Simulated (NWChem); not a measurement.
**[S3]−: UB97-2/LANL2DZ (core potential)**

Aim: the vertical electron affinity of [S3]− at UB97-2/LANL2DZ (core potential), from 2 runs. 

Program for the calculation: NWChem 7.3.0.

1 further run of the same task is left out (set aside as unsound or not needed).

## Step 1: The system as given

[S3]−: 3 atoms, total charge -1, spin state doublet. The coordinates come from a GFN2-xTB relaxation.

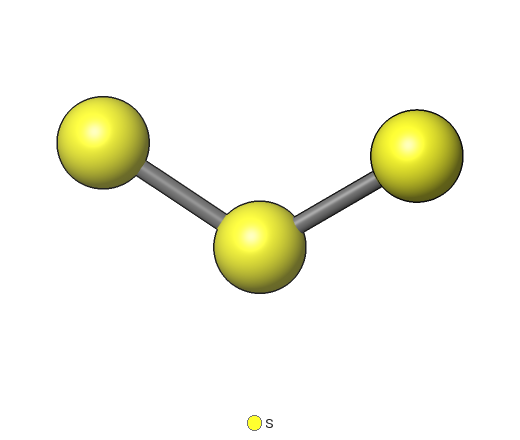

The structure, seen from a chosen angle (sulfur yellow).

## Step 2: A single-point energy at UB97-2/LANL2DZ (core potential)

File s3.xyz:

```xyz
3
S3
S     -1.117260     0.295410     1.265730
S      0.397110     0.584890     0.015760
S      0.720140    -0.880310    -1.281490
```

File run.py:

```python
from ase.io import read
from ase.calculators.nwchem import NWChem

atoms = read('s3.xyz')

calc = NWChem(
    label='s3',
    theory='dft',
    memory='2200 mb',
    basis='"lanl2dz ecp"',
    basispar='spherical',
    charge=-1,
    ecp={'S library': '"lanl2dz ecp"'},
    dft={'xc': 'becke97-2', 'mult': '2', 'grid': 'medium', 'iterations': '100', 'mulliken': None},
    task='energy',
)
atoms.calc = calc

print(f"energy = {atoms.get_potential_energy():.6f} eV")
```

The run is started by

```bash
$ export ASE_NWCHEM_COMMAND="nwchem PREFIX.nwi > PREFIX.nwo"
$ python run.py
```

What it wrote:

```text
energy = -826.161375 eV
```

The calculator wrote s3.nwi:

```
title "s3"

permanent_dir s3

scratch_dir s3

start s3

geometry units angstrom nocenter noautosym noautoz
  S  -1.1172599999999999e+00 2.9541000000000001e-01 1.2657300000000000e+00
  S  3.9711000000000002e-01 5.8489000000000002e-01 1.5760000000000000e-02
  S  7.2014000000000000e-01 -8.8031000000000004e-01 -1.2814900000000000e+00
end

charge -1

memory 2200 mb

basis spherical noprint
   * library "lanl2dz ecp"
end

ecp
  S library "lanl2dz ecp"
end
dft
  xc becke97-2
  mult 2
  grid medium
  iterations 100
  mulliken
end

task dft energy
```

s3.nwo, cut to the lines that bear on the results:

```text
[...]
         Total DFT energy =      -30.360870771928
      One electron energy =     -101.940366926685
           Coulomb energy =       53.641795887644
    Exchange-Corr. energy =       -6.945604701304
 Nuclear repulsion energy =       24.883304968417
[... 5 lines left out ...]
                    DFT Final Alpha Molecular Orbital Analysis
[... 173 lines left out ...]
[...]
      <S2> =      0.7511 (Exact =     0.7500)
[...]
```

Wall time 3.9 s (1 thread of Intel Xeon Platinum 8259CL at 2.50GHz (Skylake/Cascade Lake), shared host); peak memory 0.11 GiB.

## Step 3: Singlet [S3]2−, same level

File m1.nw:

```
start m1
memory 2200 mb
charge -2

geometry units angstrom noautosym nocenter noautoz
  S     -1.117260     0.295410     1.265730
  S      0.397110     0.584890     0.015760
  S      0.720140    -0.880310    -1.281490
end

basis "ao basis" spherical
  S library "lanl2dz ecp"
end

ecp
  S library "lanl2dz ecp"
end

dft
  xc becke97-2
  grid medium
  maxiter 150
  mulliken
  print low
end

task dft energy
```

The run is started by

```bash
$ nwchem m1.nw > m1.out
```

What it wrote, cut to the lines that bear on the results:

```text
[...]
 d= 0,ls=0.0,diis     1    -30.0829539181 -5.50D+01  7.35D-02  6.27D-01     0.3
[...]
 d= 0,ls=0.0,diis     7    -30.2059497462 -5.85D-09  3.56D-06  2.70D-09     1.6
         Total DFT energy =      -30.205949746173
      One electron energy =     -106.204548237708
           Coulomb energy =       58.395891534068
    Exchange-Corr. energy =       -7.280598010950
 Nuclear repulsion energy =       24.883304968417
[...]
      Total Density - Mulliken Population Analysis
     ---------------------------------------------
    Atom       Charge   Shell Charges
 -----------   ------   -------------------------------------------------------
    1 S    6     6.82   1.04  0.89  2.23  2.66
    2 S    6     6.35   1.04  0.87  2.35  2.10
    3 S    6     6.82   1.04  0.89  2.23  2.66
[...]
```

Run time: 2.1 s. Hardware: 1 thread of Intel Xeon Platinum 8259CL at 2.50GHz (Skylake/Cascade Lake), shared host; peak memory 0.11 GiB.

## Step 4: Summary of results

At UB97-2/LANL2DZ (core potential):

```
                                           quantity         value
                        doublet [S3]−: total energy  -30.36087 Eh
  doublet [S3]−: HOMO energy (highest over α and β)      -0.25 eV
   doublet [S3]−: LUMO energy (lowest over α and β)       1.81 eV
                                doublet [S3]−: ⟨S²⟩         0.751
                       singlet [S3]2−: total energy  -30.20595 Eh
vertical electron affinity (to the singlet dianion)     -4.216 eV
```

What this shows: The dianion lies 4.22 eV (97 kcal/mol) above the anion: the electron isn't bound at this level, and such a value depends on the basis. Without diffuse functions anions come out too high. Mulliken charges (doublet [S3]−) run from -0.45 on S1 to -0.09 on S2.
